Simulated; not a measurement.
H9NOSi3 (SMILES N[SiH2][SiH](O)[SiH3])

Input file:

```
crystal:
  periodic: [false, false, false]
  atoms:
    - { symbol: "N", position_ang: [-2.0053, -0.1283, 1.7313] }
    - { symbol: Si, position_ang: [-1.27, 0.4994, 0.3208] }
    - { symbol: Si, position_ang: [0.4951, -0.8511, -0.297] }
    - { symbol: O, position_ang: [1.4601, -1.3039, 1.0681] }
    - { symbol: Si, position_ang: [1.7523, 0.442, -1.7556] }
    - { symbol: H, position_ang: [-2.9052, 0.4712, 1.8659] }
    - { symbol: H, position_ang: [-1.4451, 0.1016, 2.5387] }
    - { symbol: H, position_ang: [-0.7834, 1.8812, 0.6823] }
    - { symbol: H, position_ang: [-2.2857, 0.5961, -0.7014] }
    - { symbol: H, position_ang: [0.0421, -2.0968, -0.9118] }
    - { symbol: H, position_ang: [0.9204, -1.9302, 1.6919] }
    - { symbol: H, position_ang: [0.9303, 0.8492, -2.8853] }
    - { symbol: H, position_ang: [2.1716, 1.7191, -1.0855] }
    - { symbol: H, position_ang: [2.9097, -0.2786, -2.2336] }
basis:
  gaussian: { orbitals: def2-SVP }
hamiltonian:
  xc: pbe
relax:
  f_tol: 0.015
  max_steps: 40
output:
  orbitals: {}
```

Command:

```sh
dft run input.yaml --threads 2 --pin off --max-ram 3072MiB --backend cpu --events-out ev --progress --plain --runs-dir out
```

The fields are those of the relaxed geometry.

The calculation used RKS PBE/def2-SVP.

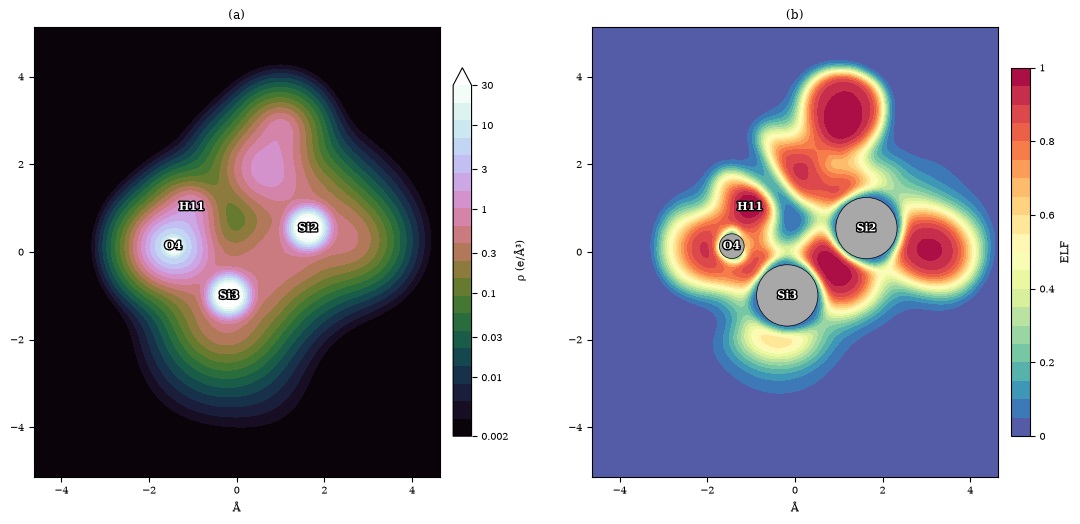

Figure 1. (a) electron density; (b) electron localisation function on the plane of atoms Si2, Si3 and O4. Grey discs cover the atomic cores in the ELF map.

Question: What does the map show?

Answer: Atoms in the plane: Si, O and H.
Si–O (1.69 Å): ρ is about 1 e/Å³ halfway; the ELF peaks at about 0.85 between the atoms (a polar covalent bond).
Si–Si (2.37 Å): ρ at the midpoint is about 0.61 e/Å³; the ELF peaks at about 1 between the atoms (a shared electron pair).
O–H (0.99 Å): ρ at the midpoint is about 3.5 e/Å³; the ELF climbs to about 1 towards the hydrogen, as it does in any bond to H: a covalent bond by its length.
The ELF also peaks beside O4 and N1, away from the bonds: lone-pair regions.

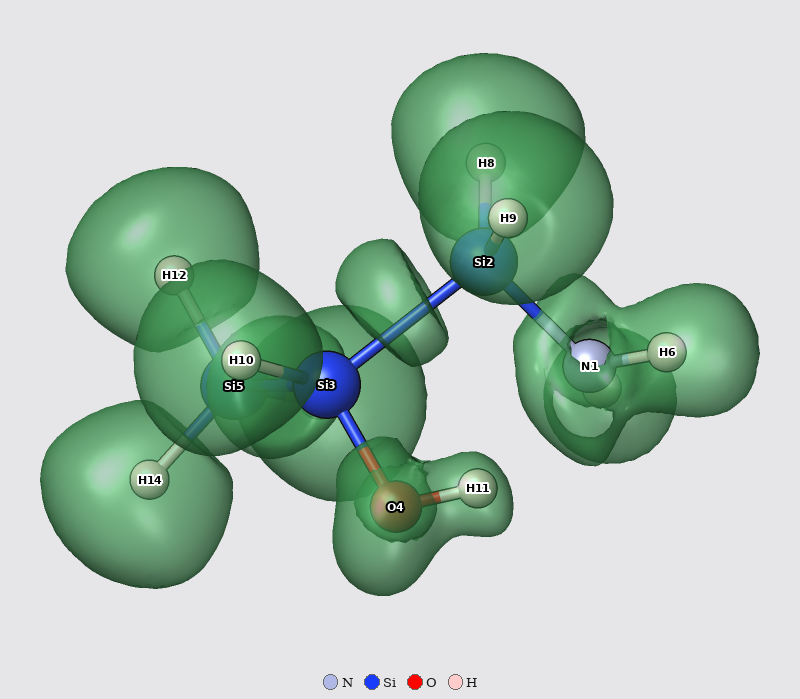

Figure 2. Isosurface of the ELF at 0.75 (green), seen at an oblique angle. Core shells and regions of very low density are left out.

Question: Describe the localisation domains.

Answer: The ELF exceeds this value in two regions between bonded Si–Si atoms (shared pairs), six regions around hydrogen nuclei, one joined region spread over several atoms (H, N), in which their bonds and any lone pairs are merged and one joined region spread over several atoms (H, O), in which their bonds and any lone pairs are merged. Profiles from the grid: Si–N (1.79 Å): the ELF peaks at about 0.90 between the atoms (a shared but strongly polarised pair).

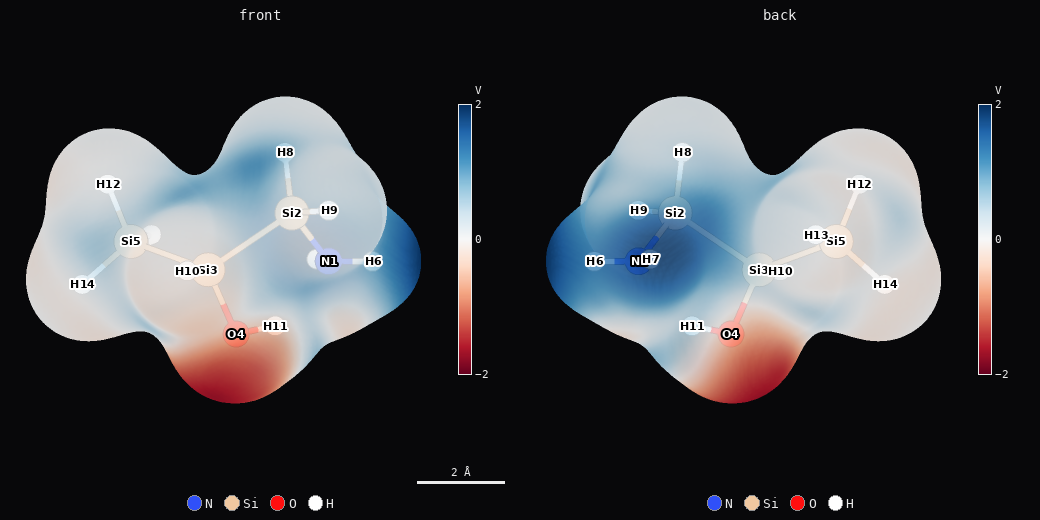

Figure 3. The electrostatic potential painted on the density surface at 0.002 e/bohr³, seen from the front and from behind; the colour scale runs from red (negative) to blue (positive).

Question: Describe the electrostatic potential map.

Answer: The most negative region (about −1.7 V) lies over O4, the most positive (about +1.9 V) over H6 and H7. O4 is a likely acceptor of a hydrogen bond.

Timing: the PBE/def2-SVP relaxation behind this (14 atoms in its input) needed 81 s (wall time) on 2 threads of Arm Neoverse V2, with a peak memory of 0.17 GiB. The host was shared with other jobs. The program was a development build.
